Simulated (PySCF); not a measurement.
# How the numerical set-up moves the result for GeH

Aim: see how much the energy and properties of GeH depend on the numerical set-up.

Computed with PySCF 2.14.0. Level: method and basis as typed in the scripts.

1 further run of the same task is left out (it didn't finish).

**1. Where the work starts**

GeH: 2 atoms, charge 0, spin multiplicity 2.

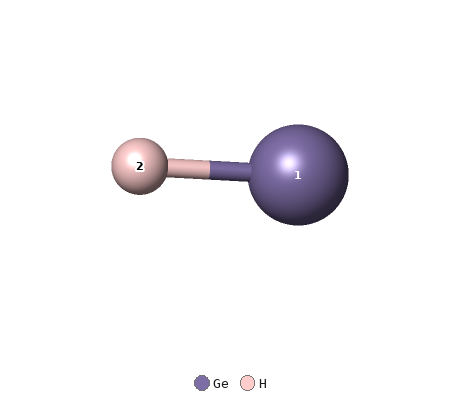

The starting geometry (germanium purple, hydrogen pink); atoms are numbered from 1 in the order of the file.

**2. The base run**

Input file input.py:

```python
from pyscf import gto, scf, mcscf

mol = gto.M(
    atom='Ge 0 0 0; H 0 0 1.702',
    basis='cc-pvdz',
    charge=0,
    spin=1,
    verbose=4,
)
mf = scf.ROHF(mol)
mf = mf.density_fit(auxbasis='def2-universal-jkfit')
mf.kernel()
mc = mcscf.CASCI(mf, 6, 7)
mc.kernel()
mc.analyze()
mf.dip_moment()
print('orbital energies (hartree):', mf.mo_energy[..., max(0, mol.nelec[1]-3):mol.nelec[0]+3].round(4))
```

Started as:

```bash
$ python input.py
```

The log of this run is left out.

Base result: E(SCF) = -2075.856292 Eh, 8 cycles, E(CAS) − E(SCF) = -0.01413 Eh, μ = 0.32 D (of the SCF density).

The bond length is a typed value, not an optimised one.

**3. Jorge-dzp**

Edit 1 changes basis set: cc-pvdz → jorge-dzp.

input.py: that of step 2 with these lines changed.

```diff
@@ -4,3 +4,3 @@
     atom='Ge 0 0 0; H 0 0 1.702',
-    basis='cc-pvdz',
+    basis='jorge-dzp',
     charge=0,
```

Started as:

```bash
$ python input.py
```

Log:

```text
PySCF version 2.14.0

[INPUT] verbose = 4
[INPUT] num. atoms = 2
[INPUT] num. electrons = 33
[INPUT] charge = 0
[INPUT] spin (= nelec alpha-beta = 2S) = 1
[INPUT] symmetry False subgroup None
[INPUT] Mole.unit = angstrom
[INPUT] Symbol           X                Y                Z      unit          X                Y                Z       unit  Magmom
[INPUT]  1 Ge     0.000000000000   0.000000000000   0.000000000000 AA    0.000000000000   0.000000000000   0.000000000000 Bohr   0.0
[INPUT]  2 H      0.000000000000   0.000000000000   1.702000000000 AA    0.000000000000   0.000000000000   3.216313864010 Bohr   0.0

nuclear repulsion = 9.94927776112809
number of shells = 20
number of NR pGTOs = 90
number of NR cGTOs = 48
basis = jorge-dzp
ecp = {}

******** <class 'pyscf.df.df_jk.DFROHF'> ********
method = DFROHF
initial guess = minao
damping factor = 0
level_shift factor = 0
DIIS = <class 'pyscf.scf.diis.CDIIS'>
diis_start_cycle = 1
diis_space = 8
diis_damp = 0
SCF conv_tol = 1e-09
SCF conv_tol_grad = None
SCF max_cycles = 50
direct_scf = False
num. doubly occ = 16  num. singly occ = 1
Set gradient conv threshold to 3.16228e-05
******** <class 'pyscf.df.df.DF'> ********
auxbasis = def2-universal-jkfit
init E= -2072.70900787058

WARN: HOMO -0.0503587216202905 >= LUMO -0.0503587216211095

cycle= 1 E= -2075.79629630573  delta_E= -3.09  |g|= 0.809  |ddm|= 1.15
  HOMO = -0.127311195613608  LUMO = -0.00625124244829811  gap/eV = 3.29421
cycle= 2 E= -2075.80849018732  delta_E= -0.0122  |g|= 0.282  |ddm|= 0.261
  HOMO = -0.108267440260891  LUMO = 0.0107476397870732  gap/eV = 3.23857
cycle= 3 E= -2075.81196624858  delta_E= -0.00348  |g|= 0.0788  |ddm|= 0.103
  HOMO = -0.108082763808262  LUMO = 0.0111737874361321  gap/eV = 3.24514
cycle= 4 E= -2075.81230131429  delta_E= -0.000335  |g|= 0.00405  |ddm|= 0.0187
  HOMO = -0.107825031900605  LUMO = 0.0113829120081966  gap/eV = 3.24381
cycle= 5 E= -2075.81231076578  delta_E= -9.45e-06  |g|= 0.000697  |ddm|= 0.00952
  HOMO = -0.107874277306265  LUMO = 0.0113301401793993  gap/eV = 3.24372
cycle= 6 E= -2075.8123110597  delta_E= -2.94e-07  |g|= 8.05e-05  |ddm|= 0.00195
  HOMO = -0.107873313713052  LUMO = 0.011331378957812  gap/eV = 3.24372
cycle= 7 E= -2075.81231106198  delta_E= -2.28e-09  |g|= 1.42e-05  |ddm|= 0.000124
  HOMO = -0.107872832301473  LUMO = 0.0113319945463889  gap/eV = 3.24373
cycle= 8 E= -2075.81231106209  delta_E= -1.06e-10  |g|= 2.96e-06  |ddm|= 3.04e-05
  HOMO = -0.107872707771995  LUMO = 0.0113321475198883  gap/eV = 3.24373
Extra cycle  E= -2075.81231106209  delta_E= -3.64e-12  |g|= 1.03e-06  |ddm|= 2.73e-06
converged SCF energy = -2075.81231106209

******** <class 'pyscf.mcscf.df.DFCASCI'> ********
CAS (4e+3e, 6o), ncore = 13, nvir = 29
natorb = False
canonicalization = True
sorting_mo_energy = False
******** <class 'pyscf.fci.direct_spin1.FCISolver'> ********
max. cycles = 200
conv_tol = 1e-08
davidson only = False
linear dependence = 1e-12
level shift = 0.001
max iter space = 12
nroots = 1
pspace_size = 400
spin = None
DFCASCI/DFCASSCF: density fitting for JK matrix and 2e integral transformation
Density matrix diagonal elements [1.99996693 1.98308452 1.96793997 1.00002672 0.02521808 0.02376378]
CASCI converged
CASCI E = -2075.82828610546  E(CI) = -14.4312406109311  S^2 = 0.7500000
Natural occ [1.99996709 1.98692547 1.9643102  1.00002656 0.02521808 0.0235526 ]
Natural orbital (expansion on meta-Lowdin AOs) in CAS space
               #1        #2        #3        #4        #5
0 Ge 1s          0.00000  -0.00060  -0.00072   0.00000   0.00000
0 Ge 2s          0.00000  -0.00240  -0.00265   0.00000   0.00000
0 Ge 3s          0.00000  -0.01257  -0.01083   0.00000   0.00000
0 Ge 4s         -0.00000   0.60390   0.75487  -0.00000  -0.00000
0 Ge 5s         -0.00000   0.01157  -0.04209   0.00000   0.00000
0 Ge 6s          0.00000  -0.00206   0.00537  -0.00000  -0.00000
0 Ge 7s         -0.00000   0.00384  -0.01705   0.00000   0.00000
0 Ge 8s          0.00000  -0.00083   0.01247  -0.00000  -0.00000
0 Ge 2px        -0.00003  -0.00000   0.00000   0.00077  -0.00007
0 Ge 2py        -0.00000  -0.00000   0.00000   0.00008   0.00066
0 Ge 2pz         0.00000   0.00035  -0.00044   0.00000   0.00000
0 Ge 3px         0.00275   0.00000   0.00000   0.00527  -0.00059
0 Ge 3py         0.00029   0.00000   0.00000   0.00055   0.00564
0 Ge 3pz        -0.00000   0.00328  -0.00270  -0.00000   0.00000
0 Ge 4px        -0.00099  -0.00000  -0.00000  -0.99296   0.10270
0 Ge 4py        -0.00010  -0.00000  -0.00000  -0.10360  -0.98431
0 Ge 4pz         0.00000  -0.42163   0.57003   0.00000   0.00000
0 Ge 5px        -0.00171   0.00000   0.00000   0.05245  -0.01396
0 Ge 5py        -0.00018   0.00000  -0.00000   0.00547   0.13384
0 Ge 5pz         0.00000  -0.02596   0.00047   0.00000  -0.00000
0 Ge 6px        -0.00032   0.00000   0.00000   0.00336  -0.00153
0 Ge 6py        -0.00003  -0.00000  -0.00000   0.00035   0.01469
0 Ge 6pz         0.00000  -0.00409   0.00261   0.00000  -0.00000
0 Ge 7px        -0.00046   0.00000   0.00000   0.01823  -0.00469
0 Ge 7py        -0.00005   0.00000  -0.00000   0.00190   0.04500
0 Ge 7pz         0.00000  -0.00892  -0.00137   0.00000  -0.00000
0 Ge 3dxy        0.00000   0.00023   0.00024   0.00000   0.00000
0 Ge 3dyz        0.10377   0.00000   0.00000  -0.00010  -0.00124
0 Ge 3dz^2      -0.00000  -0.01461   0.00793   0.00000  -0.00000
0 Ge 3dxz        0.99457   0.00000   0.00000  -0.00093   0.00013
0 Ge 3dx2-y2     0.00000   0.00107   0.00114   0.00000  -0.00000
0 Ge 4dxy       -0.00000   0.00006  -0.00000  -0.00000   0.00000
0 Ge 4dyz       -0.00058  -0.00000  -0.00000   0.00030   0.00230
0 Ge 4dz^2       0.00000   0.02232  -0.01853   0.00000   0.00000
0 Ge 4dxz       -0.00552   0.00000  -0.00000   0.00292  -0.00024
0 Ge 4dx2-y2    -0.00000   0.00027  -0.00000   0.00000  -0.00000
0 Ge 4f-3        0.00000   0.00000  -0.00000  -0.00000  -0.00000
0 Ge 4f-2       -0.00000  -0.00000  -0.00000   0.00000  -0.00000
0 Ge 4f-1        0.00010  -0.00000   0.00000  -0.00000  -0.00001
0 Ge 4f+0       -0.00000   0.00062  -0.00051   0.00000  -0.00000
0 Ge 4f+1        0.00095   0.00000  -0.00000  -0.00001   0.00000
0 Ge 4f+2        0.00000  -0.00000  -0.00000  -0.00000   0.00000
0 Ge 4f+3        0.00000   0.00000  -0.00000  -0.00000   0.00000
1 H 1s          -0.00000   0.67417  -0.31741  -0.00000   0.00000
1 H 2s           0.00000   0.00372  -0.03930  -0.00000   0.00000
1 H 2px          0.00426   0.00000  -0.00000   0.01098  -0.00135
1 H 2py          0.00044  -0.00000   0.00000   0.00115   0.01297
1 H 2pz          0.00000  -0.03453   0.01179  -0.00000   0.00000
               #6
0 Ge 1s          0.00026
0 Ge 2s          0.00051
0 Ge 3s         -0.00176
0 Ge 4s         -0.20740
0 Ge 5s          0.00476
0 Ge 6s         -0.00626
0 Ge 7s         -0.00311
0 Ge 8s         -0.00506
0 Ge 2px        -0.00000
0 Ge 2py        -0.00000
0 Ge 2pz        -0.00025
0 Ge 3px         0.00000
0 Ge 3py        -0.00000
0 Ge 3pz        -0.00312
0 Ge 4px        -0.00000
0 Ge 4py         0.00000
0 Ge 4pz         0.62328
0 Ge 5px         0.00000
0 Ge 5py        -0.00000
0 Ge 5pz        -0.16044
0 Ge 6px         0.00000
0 Ge 6py         0.00000
0 Ge 6pz        -0.02926
0 Ge 7px         0.00000
0 Ge 7py        -0.00000
0 Ge 7pz        -0.03978
0 Ge 3dxy       -0.00011
0 Ge 3dyz       -0.00000
0 Ge 3dz^2      -0.01315
0 Ge 3dxz       -0.00000
0 Ge 3dx2-y2    -0.00051
0 Ge 4dxy        0.00011
0 Ge 4dyz       -0.00000
0 Ge 4dz^2       0.03370
0 Ge 4dxz        0.00000
0 Ge 4dx2-y2     0.00053
0 Ge 4f-3       -0.00000
0 Ge 4f-2        0.00000
0 Ge 4f-1        0.00000
0 Ge 4f+0        0.00034
0 Ge 4f+1        0.00000
0 Ge 4f+2        0.00001
0 Ge 4f+3       -0.00000
1 H 1s           0.56626
1 H 2s           0.46608
1 H 2px          0.00000
1 H 2py         -0.00000
1 H 2pz          0.03193
<mo_coeff-mcscf|mo_coeff-hf>  1      1        1.00000000
<mo_coeff-mcscf|mo_coeff-hf>  2      2        0.99999999
<mo_coeff-mcscf|mo_coeff-hf>  3      3        1.00000000
<mo_coeff-mcscf|mo_coeff-hf>  4      4        1.00000000
<mo_coeff-mcscf|mo_coeff-hf>  5      5        0.99999999
<mo_coeff-mcscf|mo_coeff-hf>  6      6        0.99999966
<mo_coeff-mcscf|mo_coeff-hf>  7      7        0.99999992
<mo_coeff-mcscf|mo_coeff-hf>  8      8        1.00000000
<mo_coeff-mcscf|mo_coeff-hf>  9      9        0.99999956
<mo_coeff-mcscf|mo_coeff-hf>  10     10       0.99996361
<mo_coeff-mcscf|mo_coeff-hf>  11     11       1.00000000
<mo_coeff-mcscf|mo_coeff-hf>  12     12       0.99999992
<mo_coeff-mcscf|mo_coeff-hf>  13     13       0.99996356
<mo_coeff-mcscf|mo_coeff-hf>  14     14       1.00000000
<mo_coeff-mcscf|mo_coeff-hf>  15     15       1.00000000
<mo_coeff-mcscf|mo_coeff-hf>  16     16       1.00000000
<mo_coeff-mcscf|mo_coeff-hf>  17     17       1.00000000
<mo_coeff-mcscf|mo_coeff-hf>  18     18       1.00000000
<mo_coeff-mcscf|mo_coeff-hf>  19     19       1.00000000
<mo_coeff-mcscf|mo_coeff-hf>  20     20       0.99999303
<mo_coeff-mcscf|mo_coeff-hf>  21     21       0.99999543
<mo_coeff-mcscf|mo_coeff-hf>  22     22       0.99999970
<mo_coeff-mcscf|mo_coeff-hf>  23     23       0.99999973
<mo_coeff-mcscf|mo_coeff-hf>  24     24       0.99999518
<mo_coeff-mcscf|mo_coeff-hf>  25     25       0.99999927
<mo_coeff-mcscf|mo_coeff-hf>  26     26       0.99999933
<mo_coeff-mcscf|mo_coeff-hf>  27     27       0.99999964
<mo_coeff-mcscf|mo_coeff-hf>  28     28       1.00000000
<mo_coeff-mcscf|mo_coeff-hf>  29     29       0.99999992
<mo_coeff-mcscf|mo_coeff-hf>  30     30       0.99999911
<mo_coeff-mcscf|mo_coeff-hf>  31     31       0.99999919
<mo_coeff-mcscf|mo_coeff-hf>  32     32       0.99999957
<mo_coeff-mcscf|mo_coeff-hf>  33     33       0.99992217
<mo_coeff-mcscf|mo_coeff-hf>  34     34       0.99999556
<mo_coeff-mcscf|mo_coeff-hf>  35     35       0.99999769
<mo_coeff-mcscf|mo_coeff-hf>  36     36       1.00000000
<mo_coeff-mcscf|mo_coeff-hf>  37     37       0.99992217
<mo_coeff-mcscf|mo_coeff-hf>  38     38       0.99999556
<mo_coeff-mcscf|mo_coeff-hf>  39     39       0.99999769
<mo_coeff-mcscf|mo_coeff-hf>  40     40       1.00000000
<mo_coeff-mcscf|mo_coeff-hf>  41     41       1.00000000
<mo_coeff-mcscf|mo_coeff-hf>  42     42       0.99999999
<mo_coeff-mcscf|mo_coeff-hf>  43     43       0.99999999
<mo_coeff-mcscf|mo_coeff-hf>  44     44       1.00000000
<mo_coeff-mcscf|mo_coeff-hf>  45     45       1.00000000
<mo_coeff-mcscf|mo_coeff-hf>  46     46       1.00000000
<mo_coeff-mcscf|mo_coeff-hf>  47     47       1.00000000
<mo_coeff-mcscf|mo_coeff-hf>  48     48       1.00000000
** Largest CI components **
  [alpha occ-orbitals] [beta occ-orbitals]            CI coefficient
  [0 1 2 3]            [0 1 2]                         0.987241529242
 ** Mulliken pop on meta-lowdin orthogonal AOs  **
 ** Mulliken pop  **
pop of  0 Ge 1s           1.99887
pop of  0 Ge 2s           1.99895
pop of  0 Ge 3s           1.99882
pop of  0 Ge 4s           1.84546
pop of  0 Ge 5s           0.00408
pop of  0 Ge 6s           0.00048
pop of  0 Ge 7s           0.00096
pop of  0 Ge 8s           0.00260
pop of  0 Ge 2px          1.99983
pop of  0 Ge 2py          1.99983
pop of  0 Ge 2pz          1.99983
pop of  0 Ge 3px          1.99978
pop of  0 Ge 3py          1.99969
pop of  0 Ge 3pz          1.99979
pop of  0 Ge 4px          0.98634
pop of  0 Ge 4py          0.03526
pop of  0 Ge 4pz          1.00071
pop of  0 Ge 5px          0.00287
pop of  0 Ge 5py          0.00063
pop of  0 Ge 5pz          0.00210
pop of  0 Ge 6px          0.00005
pop of  0 Ge 6py          0.00005
pop of  0 Ge 6pz          0.00010
pop of  0 Ge 7px          0.00055
pop of  0 Ge 7py          0.00027
pop of  0 Ge 7pz          0.00043
pop of  0 Ge 3dxy         1.99996
pop of  0 Ge 3dyz         1.99992
pop of  0 Ge 3dz^2        1.99933
pop of  0 Ge 3dxz         1.99986
pop of  0 Ge 3dx2-y2      1.99995
pop of  0 Ge 4dxy         0.00004
pop of  0 Ge 4dyz         0.00004
pop of  0 Ge 4dz^2        0.00173
pop of  0 Ge 4dxz         0.00007
pop of  0 Ge 4dx2-y2      0.00004
pop of  0 Ge 4f-3         0.00000
pop of  0 Ge 4f-2         0.00000
pop of  0 Ge 4f-1         0.00000
pop of  0 Ge 4f+0         0.00000
pop of  0 Ge 4f+1         0.00000
pop of  0 Ge 4f+2         0.00000
pop of  0 Ge 4f+3         0.00000
pop of  1 H 1s            1.10959
pop of  1 H 2s            0.00818
pop of  1 H 2px           0.00016
pop of  1 H 2py           0.00004
pop of  1 H 2pz           0.00278
 ** Mulliken atomic charges  **
charge of    0Ge =      0.12075
charge of    1H =     -0.12075
Mulliken spin population analysis on meta-Lowdin AOs:
 ** Mulliken pop on meta-lowdin orthogonal AOs  **
 ** Mulliken pop  **
pop of  0 Ge 1s           0.00000
pop of  0 Ge 2s           0.00000
pop of  0 Ge 3s          -0.00000
pop of  0 Ge 4s           0.01168
pop of  0 Ge 5s          -0.00000
pop of  0 Ge 6s          -0.00000
pop of  0 Ge 7s           0.00000
pop of  0 Ge 8s           0.00000
pop of  0 Ge 2px          0.00000
pop of  0 Ge 2py          0.00000
pop of  0 Ge 2pz          0.00000
pop of  0 Ge 3px          0.00003
pop of  0 Ge 3py          0.00000
pop of  0 Ge 3pz          0.00000
pop of  0 Ge 4px          0.98359
pop of  0 Ge 4py          0.01071
pop of  0 Ge 4pz          0.01396
pop of  0 Ge 5px          0.00274
pop of  0 Ge 5py          0.00003
pop of  0 Ge 5pz         -0.00026
pop of  0 Ge 6px          0.00001
pop of  0 Ge 6py          0.00000
pop of  0 Ge 6pz         -0.00001
pop of  0 Ge 7px          0.00033
pop of  0 Ge 7py          0.00000
pop of  0 Ge 7pz         -0.00002
pop of  0 Ge 3dxy         0.00000
pop of  0 Ge 3dyz         0.00000
pop of  0 Ge 3dz^2       -0.00001
pop of  0 Ge 3dxz         0.00001
pop of  0 Ge 3dx2-y2      0.00000
pop of  0 Ge 4dxy        -0.00000
pop of  0 Ge 4dyz         0.00000
pop of  0 Ge 4dz^2       -0.00004
pop of  0 Ge 4dxz         0.00001
pop of  0 Ge 4dx2-y2     -0.00000
pop of  0 Ge 4f-3         0.00000
pop of  0 Ge 4f-2         0.00000
pop of  0 Ge 4f-1         0.00000
pop of  0 Ge 4f+0        -0.00000
pop of  0 Ge 4f+1         0.00000
pop of  0 Ge 4f+2         0.00000
pop of  0 Ge 4f+3         0.00000
pop of  1 H 1s           -0.02334
pop of  1 H 2s            0.00038
pop of  1 H 2px           0.00012
pop of  1 H 2py           0.00000
pop of  1 H 2pz           0.00007
 ** Mulliken atomic charges  **
charge of    0Ge =     30.97724
charge of    1H =      1.02276
spop of 0 Ge 1s         0.00000
spop of 0 Ge 2s         0.00000
spop of 0 Ge 3s        -0.00000
spop of 0 Ge 4s         0.01168
spop of 0 Ge 5s        -0.00000
spop of 0 Ge 6s        -0.00000
spop of 0 Ge 7s         0.00000
spop of 0 Ge 8s         0.00000
spop of 0 Ge 2px        0.00000
spop of 0 Ge 2py        0.00000
spop of 0 Ge 2pz        0.00000
spop of 0 Ge 3px        0.00003
spop of 0 Ge 3py        0.00000
spop of 0 Ge 3pz        0.00000
spop of 0 Ge 4px        0.98359
spop of 0 Ge 4py        0.01071
spop of 0 Ge 4pz        0.01396
spop of 0 Ge 5px        0.00274
spop of 0 Ge 5py        0.00003
spop of 0 Ge 5pz       -0.00026
spop of 0 Ge 6px        0.00001
spop of 0 Ge 6py        0.00000
spop of 0 Ge 6pz       -0.00001
spop of 0 Ge 7px        0.00033
spop of 0 Ge 7py        0.00000
spop of 0 Ge 7pz       -0.00002
spop of 0 Ge 3dxy       0.00000
spop of 0 Ge 3dyz       0.00000
spop of 0 Ge 3dz^2     -0.00001
spop of 0 Ge 3dxz       0.00001
spop of 0 Ge 3dx2-y2    0.00000
spop of 0 Ge 4dxy      -0.00000
spop of 0 Ge 4dyz       0.00000
spop of 0 Ge 4dz^2     -0.00004
spop of 0 Ge 4dxz       0.00001
spop of 0 Ge 4dx2-y2   -0.00000
spop of 0 Ge 4f-3       0.00000
spop of 0 Ge 4f-2       0.00000
spop of 0 Ge 4f-1       0.00000
spop of 0 Ge 4f+0      -0.00000
spop of 0 Ge 4f+1       0.00000
spop of 0 Ge 4f+2       0.00000
spop of 0 Ge 4f+3       0.00000
spop of 1 H 1s         -0.02334
spop of 1 H 2s          0.00038
spop of 1 H 2px         0.00012
spop of 1 H 2py         0.00000
spop of 1 H 2pz         0.00007
Mulliken atomic spins:
spin of  0Ge =      1.02276
spin of  1H =     -0.02276
Dipole moment(X, Y, Z, Debye):  0.00000,  0.00000, -0.34992
orbital energies (hartree): [-1.622  -0.6136 -0.3637 -0.1079  0.0113  0.1585  0.459 ]
```

Wall time 1 s (1 thread, shared host).

Result: E(SCF) = -2075.812311 Eh (+1.1968 eV from the base), 8 cycles, E(CAS) − E(SCF) = -0.01598 Eh, μ = 0.35 D (of the SCF density).

Natural occupations of the active orbitals: 2.00, 1.99, 1.96, 1.00, 0.03, 0.02. All lie within 0.1 of a whole number.

(Continued in part 2 of 4.)
